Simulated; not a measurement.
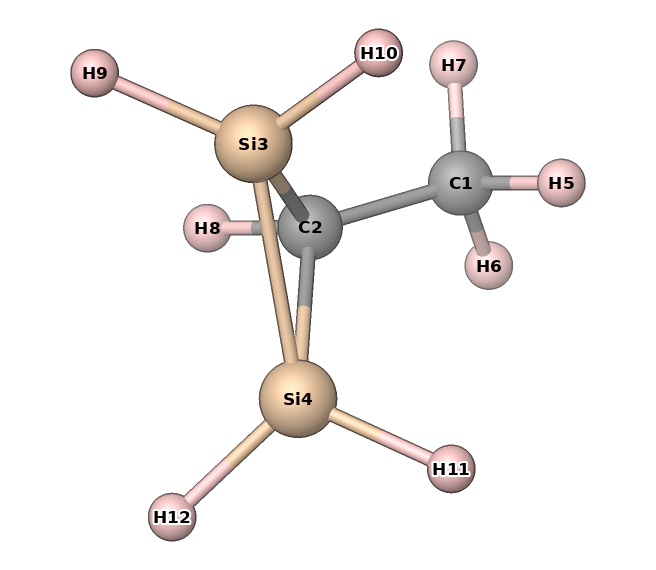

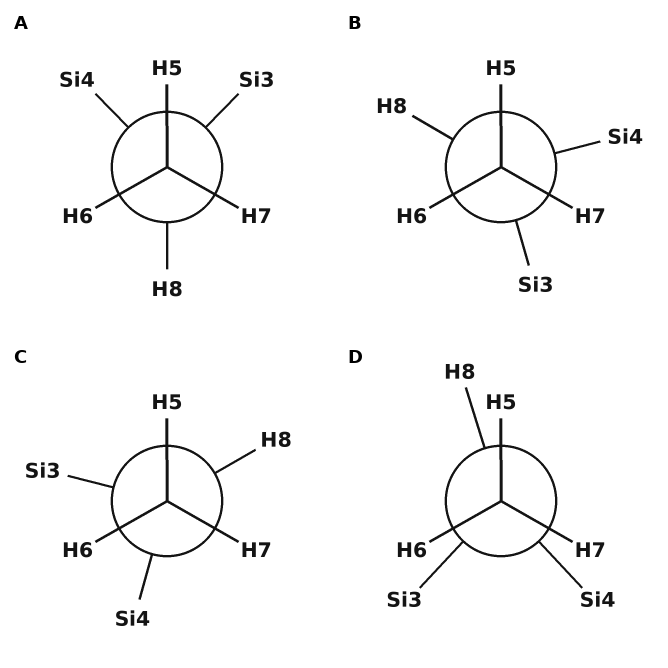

Distant atoms are faded towards the background colour. Bonds that would overlap in a projection are set slightly apart. The geometry was computed by an optimisation with PBE-D4/def2-SVP. No frequency run is at hand to confirm it as a minimum.

Q: Which Newman projection shows the view along C1–C2, with C1 in front?

A: A. The torsion angle H5–C1–C2–Si3 is 44°, synclinal (gauche).

Cost: the calculation behind this (12 atoms in its input) took 9 s (wall time) on 4 threads of AMD EPYC 7R43. The host was shared, so the time is rough. The program was a development build.
